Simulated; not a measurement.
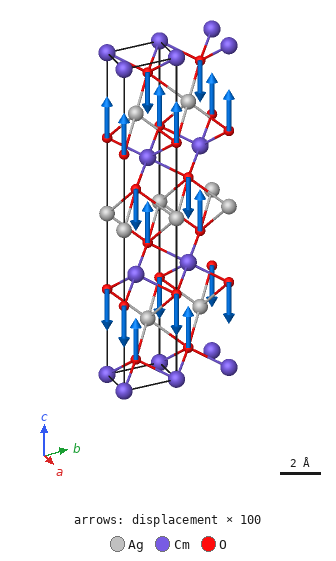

A relaxation of solid CmAgO2 (built on the NaFeO2 type) (coarse preliminary run). The starting structure is drawn; blue arrows show the displacements (the part carried along by the change of the cell is left out), magnified 100 times.

Style: ball-and-stick. Shown: the conventional cell (3 times the calculation's cell), repeated 1 × 2 × 1 with one cell outlined, slightly off an axis. Lengths and directions refer to the drawn axes.

Case: volume 15.661 Å^3/atom.

These are results of DFT PBE+U, scalar-relativistic, plane waves, PAW, not measurements.

Input file:
```yaml
crystal:
  lattice:
    - [1.8098170229, 1.0448983453, 5.5208704983]
    - [-1.8098170229, 1.0448983453, 5.5208704983]
    - [0.0, -2.0897966907, 5.5208704983]
  atoms:
    - { symbol: Ag, position: [0.5, 0.5, 0.5] }
    - { symbol: Cm, position: [0.0, 0.0, 0.0], spin: 7.1 }
    - { symbol: O, position: [0.2643938952, 0.2643938952, 0.2643938952] }
    - { symbol: O, position: [0.7356061048, 0.7356061048, 0.7356061048] }
basis:
  ecutwfc: 420
  ecutrho_ratio: 4
kpoints:
  mp_grid: { grid: [6, 6, 6] }
hamiltonian:
  xc: pbe
  hubbard:
    sites:
      - { species: Cm, l: f, u_eff: 4.0, starting_ns: start.occupation_matrices }
    ns_hold: { iters: 6 }
scf:
  occupations: { method: gaussian, width: 0.05 }
  lower_state_search: "off"
output:
  forces: true
  stress: true
  eigenvalues: true
  populations: true
magnetization:
  spin_polarized: true
relax:
  f_tol: 0.04
  max_steps: 40
  cell: { stress_tol: 0.4, fix: [volume] }
```

> Atoms of which element are displaced furthest, and by how much?

Oxygen: up to 0.021 Å, against 0.000 Å for silver.

> Describe the change and its energy.

Over 2 accepted moves (3 points after the start) the energy falls by 2.1 meV per atom. The largest force component goes from 0.2 to 0.02 eV/Å. The pressure goes from 1.31 to −0.02 GPa. At 1 point the geometry stayed and the basis and grid were re-selected for the new cell (energy shift of 0.1 meV per atom at most each time). The largest moves relative to the cell, 0.021 Å, are those of O3 and O4. O4 goes along +c. Ag and Cm stay in place. The drawn cell changes at constant volume: a = b 3.620 → 3.649 Å (+0.8 %), c 16.563 → 16.300 Å (−1.6 %). Near-neighbour distances that change, for instance: Cm2–O3 2.381 → 2.398 Å, Ag1–O3 2.643 → 2.628 Å. The space group stays R-3m (No. 166). The run may lie on a higher electronic state than the lowest, so the end point isn't shown to be the ground-state structure.

Timing: a run of the PBE+U fixed-volume relaxation behind this (4 atoms in its input) took 29 s (wall time) on 2 threads of Arm Neoverse V1, with a peak memory of 0.52 GiB. The command was `dft run input.yaml --threads 2 --pin off --max-ram 3072MiB --backend cpu --events-out ev --progress --plain --runs-dir out`. The host was shared with other jobs. The program was a development build.
